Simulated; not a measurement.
C4H8Ge: several calculations on one system

### Relaxation

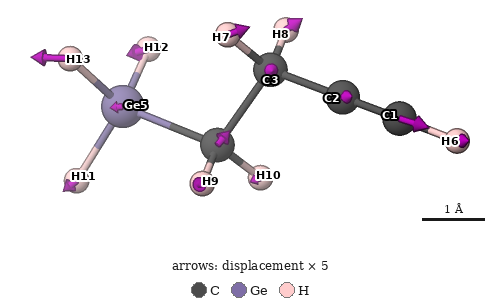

This is a relaxation of C4H8Ge. The starting structure is drawn; purple arrows show the displacements, magnified 5 times. The two geometries are superimposed by the best rigid fit.

A ball-and-stick model, seen at a tilt.

The run was meant to prepare an end point of a later path (torsion) calculation, from a guessed geometry; whether the relaxed structure still is that end point isn't judged here.

Theory: RKS B3LYP/def2-SVP.

Input
```yaml
crystal:
  periodic: [false, false, false]
  atoms:
    - { symbol: C, position_ang: [-1.6532, 2.2573, 1.3633] }
    - { symbol: C, position_ang: [-1.1506, 1.2668, 1.0688] }
    - { symbol: C, position_ang: [-0.5049, 0.0144, 0.7136] }
    - { symbol: C, position_ang: [0.3686, 0.171, -0.5872] }
    - { symbol: Ge, position_ang: [1.1908, -1.5194, -1.0509] }
    - { symbol: H, position_ang: [-2.1887, 3.2246, 1.5973] }
    - { symbol: H, position_ang: [0.2552, -0.2499, 1.5518] }
    - { symbol: H, position_ang: [-1.1968, -0.7714, 0.6249] }
    - { symbol: H, position_ang: [1.0667, 0.975, -0.4492] }
    - { symbol: H, position_ang: [-0.4005, 0.4224, -1.3852] }
    - { symbol: H, position_ang: [1.9503, -1.3402, -2.3453] }
    - { symbol: H, position_ang: [0.1511, -2.6275, -1.1687] }
    - { symbol: H, position_ang: [2.1325, -1.8579, 0.0816] }
basis:
  gaussian: { orbitals: def2-SVP }
hamiltonian:
  xc: b3lyp
relax:
  f_tol: 0.015
  max_steps: 40
output:
  orbitals: {}
```

Launched with:
```bash
dft run input.yaml --threads 2 --pin off --max-ram 3072MiB --backend cpu --events-out ev --progress --plain --runs-dir out
```

**What happened in the run?**

The energy falls by 56.1 kJ/mol in 5 accepted moves (6 points after the start). Largest force component: 8.6 eV/Å at the start, 0.009 eV/Å at the end. The line search rejected the trial step at point 3 of the run, counted from 0. The atom that moves furthest after the best rigid fit is H13 (0.14 Å). By element the largest moves are H 0.14 Å, C 0.11 Å, Ge 0.04 Å. Some distances before and after: C1–C2 1.149 → 1.212 Å, C3–H7 1.162 → 1.105 Å, C1–H6 1.130 → 1.074 Å, C3–H8 1.051 → 1.105 Å. Among the angles between lasting bonds that change: C3–C4–H10 103.1° → 110.0°, Ge5–C4–H9 114.1° → 108.0°, C4–C3–H7 104.8° → 110.1°. The run took 35 s on 2 threads of Arm Neoverse V1, on a shared host, peak memory 0.33 GiB.

### Relaxation

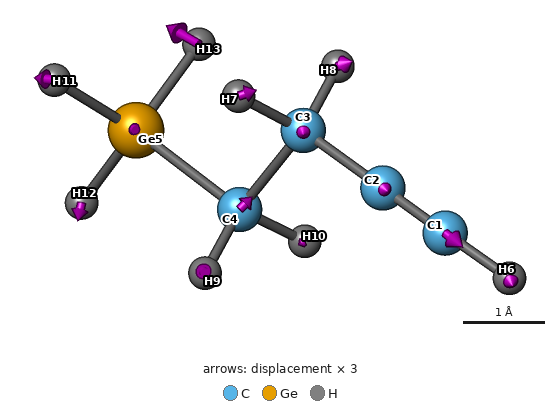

This is a relaxation of C4H8Ge. The starting structure is drawn; purple arrows show the displacements, magnified 3 times. The two geometries are superimposed by the best rigid fit.

Style: ball-and-stick. Shown from a free direction.

The run was meant to prepare an end point of a later path (torsion) calculation, from a guessed geometry; whether the relaxed structure still is that end point isn't judged here.

These are results of an electronic-structure code, RKS B3LYP/def2-SVP, not measurements. (no spin polarisation; force threshold 0.015 eV/Å; at most 40 steps)

**Which element moves most?**

Hydrogen: up to 0.20 Å, against 0.11 Å for carbon.

**What happened in the run?**

The energy falls by 55.1 kJ/mol in 7 geometry steps. The largest force component goes from 8.6 to 0.0034 eV/Å. H13 moves most after the best rigid fit: 0.20 Å. By element the largest moves are H 0.20 Å, C 0.11 Å, Ge 0.04 Å. Near-neighbour distances that change, for instance: C1–C2 1.149 → 1.212 Å, C3–H7 1.162 → 1.105 Å, C1–H6 1.130 → 1.074 Å, C3–H8 1.051 → 1.105 Å. Bond angles that change, for instance: C3–C4–H10 103.1° → 110.0°, Ge5–C4–H9 114.1° → 108.1°, C4–C3–H7 104.8° → 110.1°.

### Path

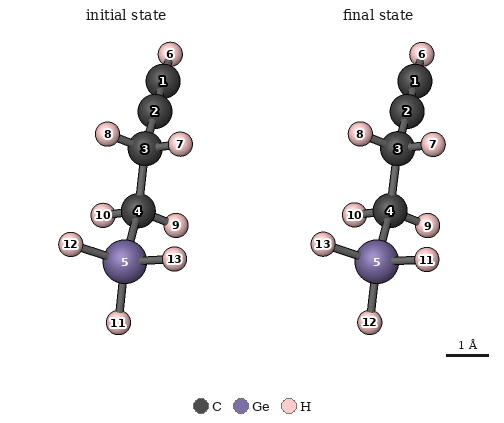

The two relaxed end points of a path for C$_{4}$H$_{8}$Ge. A ball-and-stick model, seen from a free direction.

Method: RKS B3LYP/def2-SVP.

Run with 7 movable images; climbing image; force threshold 0.03 eV/Å; iteration limit 52.

Start:
```xyz
13

C    -1.7181    2.3447    1.3804
C    -1.1652    1.3024    1.1037
C    -0.4881    0.0524    0.7497
C     0.3083    0.1410   -0.5679
Ge    1.2279   -1.5388   -1.0643
H    -2.2100    3.2655    1.6306
H     0.1828   -0.2343    1.5794
H    -1.2420   -0.7527    0.6835
H     1.0670    0.9371   -0.4980
H    -0.3626    0.4197   -1.3965
H     1.9908   -1.3490   -2.3920
H     0.1988   -2.6791   -1.2333
H     2.2308   -1.9437    0.0395
```

End:
```xyz
13

C    -1.7126    2.3464    1.3818
C    -0.9997    1.3934    1.1536
C    -0.1424    0.2445    0.8522
C    -0.0025   -0.0316   -0.6587
Ge    1.1437   -1.5853   -1.0895
H    -2.3435    3.1899    1.5889
H     0.8530    0.4167    1.2997
H    -0.5498   -0.6459    1.3642
H     0.4156    0.8526   -1.1663
H    -0.9955   -0.2073   -1.1030
H     2.5715   -1.3636   -0.5414
H     1.2166   -1.7775   -2.6188
H     0.5661   -2.8671   -0.4480
```

Question: What barrier does the band find between them, and by what path?

Answer: The barrier is about 4.57 kJ/mol in both directions, with image 4 at the top; the ends have the same energy. The motion is a rotation about the C4–Ge5 bond by about 120°. No bond forms or breaks between the ends. The band converged in 8 iterations, with a climbing image at the top. At the top, the vibrational analysis gives one imaginary mode (110i cm⁻¹), as a transition state must have.

Energies of the converged images:

```json
{"image": "0", "path (Å)": "0.00", "E (kJ/mol)": "0.00"}
{"image": "1", "path (Å)": "0.52", "E (kJ/mol)": "0.64"}
{"image": "2", "path (Å)": "1.05", "E (kJ/mol)": "2.24"}
{"image": "3", "path (Å)": "1.57", "E (kJ/mol)": "3.88"}
{"image": "4", "path (Å)": "2.10", "E (kJ/mol)": "4.57"}
{"image": "5", "path (Å)": "2.62", "E (kJ/mol)": "3.89"}
{"image": "6", "path (Å)": "3.15", "E (kJ/mol)": "2.26"}
{"image": "7", "path (Å)": "3.67", "E (kJ/mol)": "0.65"}
{"image": "8", "path (Å)": "4.20", "E (kJ/mol)": "0.00"}
```

The geometry at the top of the path:

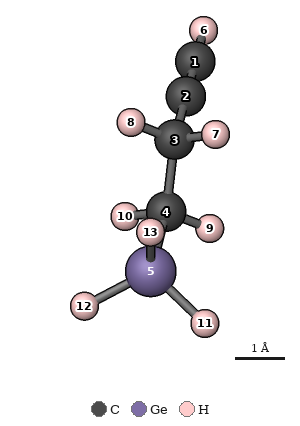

The run took 4.4 min on 2 threads of Arm Neoverse V1, with other jobs on the host, peak memory 0.36 GiB.
